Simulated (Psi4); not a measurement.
**GeH2Cl (SMILES [Cl][GeH2]), step by step**

We compute a structure relaxation (doublet GeH2Cl, UPBE/def2-SVPD), then a single-point energy (singlet GeH2Cl+, PBE/def2-SVPD), then a structure relaxation (singlet GeH2Cl+, PBE/def2-SVPD), then a single-point energy (singlet GeH2Cl−, PBE/def2-SVPD), then a structure relaxation (singlet GeH2Cl−, PBE/def2-SVPD) of ClGeH2. 

Program for the calculation: Psi4 1.11.

### Step 1. The system as given

GeH2Cl: 4 atoms, total charge 0, spin state doublet. As SMILES, `[Cl][GeH2]`. Geometry: relaxed at PBE0-D4/def2-TZVP. The run starts from this shape.

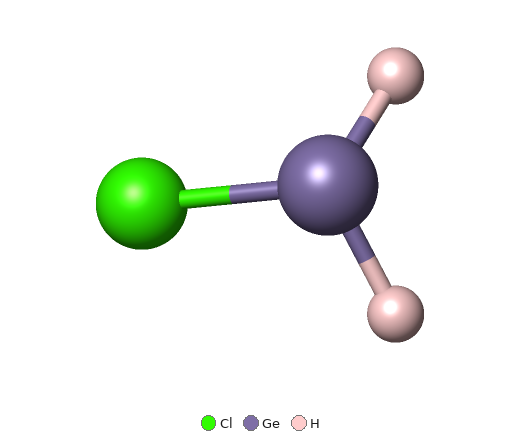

The structure, seen from a chosen angle (chlorine green, germanium purple, hydrogen pink).

### Step 2. A geometry optimisation at UPBE/def2-SVPD (density fitting) (run 1)

File input.inp:

```
memory 1600 mb

molecule system {
  0 2
  Cl
  Ge 1 2.155923
  H 2 1.546053 1 106.80676
  H 2 1.545981 3 112.30224 1 -116.77052
  symmetry c1
}

set {
  basis     def2-SVPD
  reference uks
}

optimize('pbe')
```

Started as:

```sh
$ psi4 input.inp input.out -n 1
```

input.out, shortened:

```text
[...]
  Running in c1 symmetry.
[...]
  Nuclear repulsion =  161.647306557156270
[...]
  Multiplicity = 2
[...]
  Nalpha       = 26
  Nbeta        = 25
[...]
    Number of basis functions: 81
[...]
   @DF-UKS iter   1: -2535.87198432352307   -1.50819e+00   3.13526e-02 DIIS/ADIIS
[...]
   @DF-UKS iter   7: -2537.48991948966568   -4.54747e-13   8.89677e-09 DIIS
[...]
   @S^2 Observed:                7.513681298E-01
[...]
  @DF-UKS Final Energy: -2537.48991948966568
   => Energetics <=
    Nuclear Repulsion Energy =            158.4047872169909681
    One-Electron Energy =               -3845.4428004859473731
    Two-Electron Energy =                1256.9890904159055935
    DFT Exchange-Correlation Energy =    -107.4409966366146136
    Empirical Dispersion Energy =           0.0000000000000000
    VV10 Nonlocal Energy =                  0.0000000000000000
    Total Energy =                      -2537.4899194896656809
[...]
  -Total Gradient:
     Atom            X                  Y                   Z
    ------   -----------------  -----------------  -----------------
       1       -0.000049876166     0.000029488460    -0.000030858350
       2        0.000051770225    -0.000030514319     0.000049949329
       3       -0.000007768309     0.000029797143     0.000015192885
       4       -0.000029927632    -0.000007620271     0.000015135421
[...]
    Final optimized geometry and variables:
    Molecular point group: c1
    Full point group: C1
    Geometry (in Angstrom), charge = 0, multiplicity = 2:
    CL
    GE            1    2.204166
    H             2    1.563915      1  105.705464
    H             2    1.563914      3  111.958051      1 -114.617074
    Psi4 run time: 0:01:06.46
[...]
```

Standard output:

```text
Optimizer: Optimization complete!
```

It took 72 s on 1 thread of Intel Xeon at 2.50GHz (Skylake/Cascade Lake), shared host; peak memory 0.44 GiB.

Steps, from the record of the run:

```csv
step,energy from the first frame kept (eV),largest force (eV/Å)
0,0.0000,0.6952
1,-0.0192,0.2457
2,-0.0212,0.0567
3,-0.0215,0.0152
4,-0.0215,0.0040
```

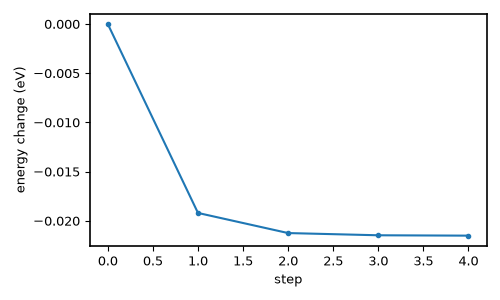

Energy along the run.

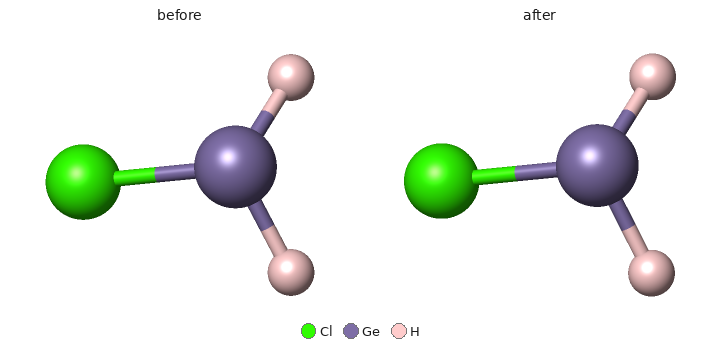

Before and after, at one scale.

After the run. Bond lengths: Cl1–Ge2 2.204 Å, Ge2–H3 1.564 Å, Ge2–H4 1.564 Å. Angles: Cl1–Ge2–H3 105.7°, Cl1–Ge2–H4 105.7°, H3–Ge2–H4 112.0°.

### Step 3. The singlet cation: the energy at PBE/def2-SVPD (density fitting) (run 2)

File clgeh2.in:

```
memory 1600 mb

molecule geom {
  1 1
  Cl    -1.588255     0.316110     1.010854
  Ge     0.118704    -0.457113    -0.149646
  H      0.059802     0.276853    -1.529375
  H      1.395568    -0.068450     0.665455
  units angstrom
  symmetry c1
}

set basis def2-SVPD

energy_value, wavefunction = energy('pbe', return_wfn=True)
```

Started as:

```sh
$ psi4 -n 1 clgeh2.in clgeh2.out
```

clgeh2.out, shortened:

```text
[...]
  Running in c1 symmetry.
[...]
  Nuclear repulsion =  158.404817359282390
[...]
  Multiplicity = 1
[...]
  Nalpha       = 25
  Nbeta        = 25
[...]
    Number of basis functions: 81
[...]
   @DF-RKS iter   1: -2535.62114293094055   -1.31429e+00   3.10875e-02 DIIS/ADIIS
[...]
   @DF-RKS iter  11: -2537.16086975930875   -3.65644e-08   2.06685e-07 DIIS
[...]
  @DF-RKS Final Energy: -2537.16086975930875
   => Energetics <=
    Nuclear Repulsion Energy =            158.4048173592823900
    One-Electron Energy =               -3831.6074061876552150
    Two-Electron Energy =                1243.1727806067351594
    DFT Exchange-Correlation Energy =    -107.1310615376708171
    Empirical Dispersion Energy =           0.0000000000000000
    VV10 Nonlocal Energy =                  0.0000000000000000
    Total Energy =                      -2537.1608697593087527
[...]
```

Wall time 14 s (1 thread of Intel Xeon at 2.50GHz (Skylake/Cascade Lake), shared host); peak memory 0.41 GiB.

(Continued in part 2 of 3.)
